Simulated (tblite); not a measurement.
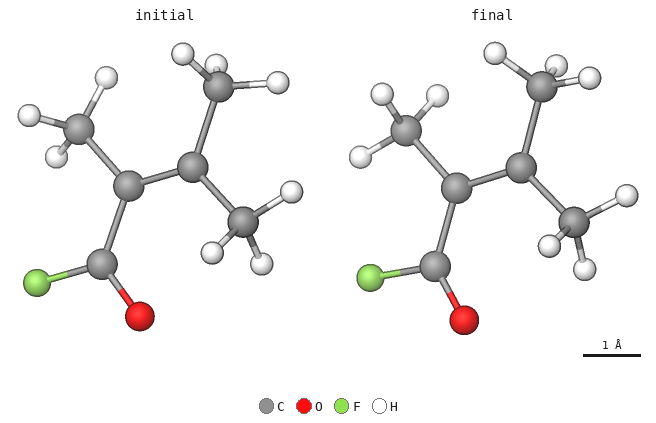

The structure of C6H9FO before (left) and after (right) a relaxation, at one scale.

The picture is a ball-and-stick view, seen at a tilt.

Theory: GFN2-xTB geometry optimisation, gas phase (tblite). 

What changed between the two?

Answer. The largest move after the best rigid fit is that of an H atom, 0.60 Å. Largest moves by element: H 0.60 Å, F 0.21 Å, O 0.12 Å, C 0.11 Å. Near-neighbour distances that change, for instance: C–O 1.260 → 1.190 Å, C–H 1.125 → 1.085 Å, C–F 1.342 → 1.378 Å, C–C 1.322 → 1.356 Å. Bond angles that change, for instance: C–C–O 120.9° → 130.4°, C–C–F 121.8° → 112.6°, C–C–H 105.4° → 111.3°. Groups turn about C–C by about 35°, C–C by about 20°. Over 115 geometry steps the energy falls by 11.7 kcal/mol.

The GFN2-xTB geometry optimisation behind this (17 atoms in its input) needed 0.67 s (wall time) on one thread of Arm Neoverse V1, with a peak memory of 0.18 GiB. The host was shared, so the time is rough.
